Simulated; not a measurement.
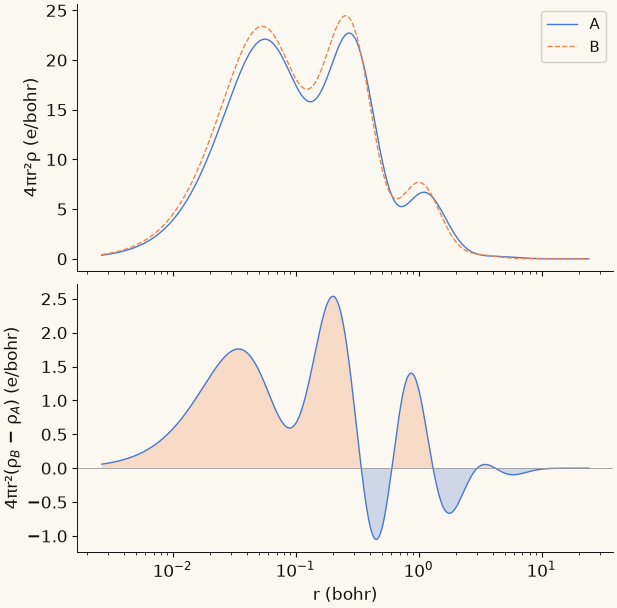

Two nuclei with the same 19 electrons, [Ar] 4s1 (high spin), were computed: Ca⁺; K. The calculation used the in-house radial solver at this level: non-relativistic Kohn-Sham, exchange-only LDA, spin-polarised, spherical densities, point nucleus.

The plot shows both radial densities and the radial density of run B less that of run A; on the logarithmic r axis, areas aren't charges.

> Which run is A and which is B? Where does the charge move?

A is K; B is Ca⁺. B holds 1.1 electrons more than A where the difference is positive (most at r = 0.20 bohr) and 1.1 electrons fewer where it is negative (most at r = 0.45 bohr), with no net change. The larger nuclear charge draws every shell in.

Cost: of two timed runs behind this, the shorter needed 1.8 s of wall time and the longer 3.1 s, on one thread (processor not recorded).
